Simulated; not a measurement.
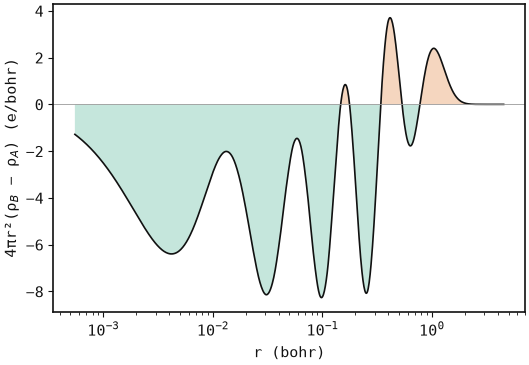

Two nuclei with the same 78 electrons, [Xe] 4f14 5d10, were computed: Np¹⁵⁺; Pa¹³⁺. The calculation used the in-house radial solver at this level: scalar-relativistic Kohn-Sham, LDA (Slater exchange, VWN5 correlation), spin-unpolarised, spherical densities, finite nucleus.

The plot shows the radial density of run B less that of run A; on the logarithmic r axis, areas aren't charges.

Question: Which run is A and which is B? Where does the charge move?

Answer: A is Np¹⁵⁺; B is Pa¹³⁺. B holds 1.8 electrons more than A where the difference is positive (most at r = 0.41 bohr) and 1.8 electrons fewer where it is negative (most at r = 0.098 bohr), with no net change. The larger nuclear charge draws every shell in.

Timing: of two timed runs behind this, the shorter needed 11 s of wall time and the longer 15 s, on one thread (processor not recorded).
